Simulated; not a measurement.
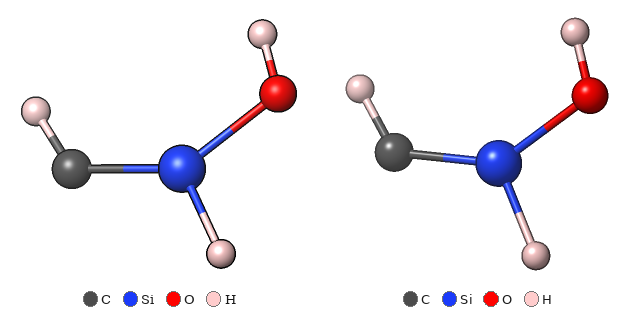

Both panels show the same species.

The species has charge −1 and is a spin singlet. Computed geometry: PBE0-D4/def2-TZVPD optimisation. No frequency run is at hand to confirm it as a minimum.

### Which formula does it have?

CH₃OSi⁻, 6 atoms: 1 carbon, 3 hydrogen, 1 oxygen and 1 silicon.

### What is the point group of this geometry?

Cs.

Cost: the PBE0-D4/def2-TZVPD run behind this (6 atoms in its input) took 19 s of wall time on 2 threads of Arm Neoverse V2. The host was shared with other jobs. The program was a development build.
